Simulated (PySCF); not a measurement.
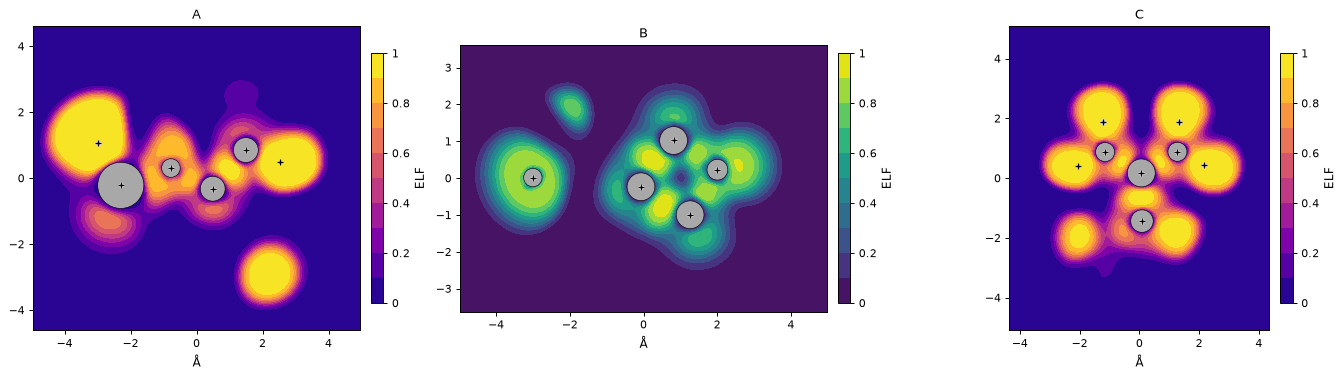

The ELF of 3 systems, each on a plane through atoms (crosses mark nuclei in the plane; grey discs cover the cores).

Method: PBE0/pcSseg-1, SCF density, gas phase, non-relativistic in PySCF 2.14.0.

System 1: C5H14O2Si (SMILES CC[C@](C)(CO)O[SiH3]), the plane of atoms C5, C3 and O7. Geometry: GFN2-xTB.

```yaml
atoms:
  - { symbol: C, position_ang: [-2.3014, -0.2655, -0.5772] }
  - { symbol: C, position_ang: [-0.8099, -0.2841, -0.8853] }
  - { symbol: C, position_ang: [0.1018, 0.2125, 0.2470] }
  - { symbol: C, position_ang: [-0.1026, -0.5666, 1.5427] }
  - { symbol: C, position_ang: [-0.0922, 1.7228, 0.5021] }
  - { symbol: O, position_ang: [0.2220, 2.4837, -0.6312] }
  - { symbol: O, position_ang: [1.4434, 0.1019, -0.1837] }
  - { symbol: Si, position_ang: [2.4277, -1.1359, -0.5066] }
  - { symbol: H, position_ang: [-2.5369, -0.8928, 0.2786] }
  - { symbol: H, position_ang: [-2.6464, 0.7454, -0.3785] }
  - { symbol: H, position_ang: [-2.8505, -0.6444, -1.4363] }
  - { symbol: H, position_ang: [-0.6148, 0.3430, -1.7583] }
  - { symbol: H, position_ang: [-0.5020, -1.3031, -1.1301] }
  - { symbol: H, position_ang: [-1.0471, -0.2971, 2.0055] }
  - { symbol: H, position_ang: [-0.0893, -1.6353, 1.3429] }
  - { symbol: H, position_ang: [0.7047, -0.3324, 2.2327] }
  - { symbol: H, position_ang: [0.5475, 2.0135, 1.3491] }
  - { symbol: H, position_ang: [-1.1293, 1.9445, 0.7555] }
  - { symbol: H, position_ang: [1.0758, 2.1619, -0.9510] }
  - { symbol: H, position_ang: [3.6152, -0.3794, -0.8754] }
  - { symbol: H, position_ang: [1.9370, -1.9761, -1.6038] }
  - { symbol: H, position_ang: [2.6367, -1.9970, 0.6605] }
```

System 2: C5H13BN2O, the plane of atoms H21, N9 and H22. Geometry: GFN2-xTB.

```xyz
22

C    -1.7593    1.2844    0.5397
C    -1.1729   -0.1220    0.5873
C    -1.4855   -0.8769   -0.6672
O    -1.6033   -2.0697   -0.7581
C     0.3783   -0.0907    0.7203
C     0.8740   -1.4456    1.2315
B     1.0940    0.3574   -0.6542
N     1.4119   -0.5879   -1.6363
N     1.3943    1.7126   -0.8667
H    -1.3519    1.8328   -0.3065
H    -1.5171    1.8250    1.4519
H    -2.8428    1.2465    0.4429
H    -1.5808   -0.6702    1.4436
H    -1.5647   -0.2333   -1.5664
H     0.5952    0.6508    1.4977
H     0.5000   -1.6434    2.2356
H     1.9611   -1.4627    1.2595
H     0.5340   -2.2504    0.5843
H     1.8518   -0.3576   -2.5094
H     1.1897   -1.5625   -1.5539
H     1.2337    2.4288   -0.1826
H     1.8498    2.0539   -1.6947
```

System 3: C5H9FO (SMILES FCCC1COC1), the plane of atoms C4, C7 and O6. Geometry: GFN2-xTB.

```yaml
atoms:
  - { symbol: F, position_ang: [2.3392, -0.6565, 1.2419] }
  - { symbol: C, position_ang: [2.0594, 0.0756, 0.1127] }
  - { symbol: C, position_ang: [0.7928, -0.4455, -0.5522] }
  - { symbol: C, position_ang: [-0.4310, -0.2429, 0.3303] }
  - { symbol: C, position_ang: [-1.7749, -0.6667, -0.2770] }
  - { symbol: O, position_ang: [-2.2672, 0.6733, -0.2207] }
  - { symbol: C, position_ang: [-1.0501, 1.1625, 0.3465] }
  - { symbol: H, position_ang: [2.9277, -0.0255, -0.5462] }
  - { symbol: H, position_ang: [1.9486, 1.1157, 0.4353] }
  - { symbol: H, position_ang: [0.6620, 0.0714, -1.5042] }
  - { symbol: H, position_ang: [0.9137, -1.5128, -0.7514] }
  - { symbol: H, position_ang: [-0.2429, -0.6545, 1.3223] }
  - { symbol: H, position_ang: [-2.3798, -1.3471, 0.3278] }
  - { symbol: H, position_ang: [-1.7239, -1.0373, -1.3051] }
  - { symbol: H, position_ang: [-0.5685, 1.8979, -0.3060] }
  - { symbol: H, position_ang: [-1.2128, 1.6015, 1.3347] }
```

Q: Which map belongs to which system?

A: Panel A is system 1, C5H14O2Si: the plane holds C, O, Si and H. C–O (1.41 Å): the ELF peaks at about 0.90 between the atoms, as expected for a polar covalent bond. Panel B is system 3, C5H9FO: the plane holds F, C and O. C–O (1.43 Å): the ELF peaks at about 0.90 between the atoms (a polar covalent bond). Panel C is system 2, C5H13BN2O: the plane holds C, B, N and H. B–N (1.40 Å): the ELF peaks at about 0.95 between the atoms (a polar covalent bond).

Time and hardware: 3 timed runs behind this (PBE0/pcSseg-1 NMR shielding; inputs of 16 to 22 atoms) needed 46 s to 1.7 min of wall time each, on one thread of Arm Neoverse N1. The hosts were shared with other jobs, which can slow a run.
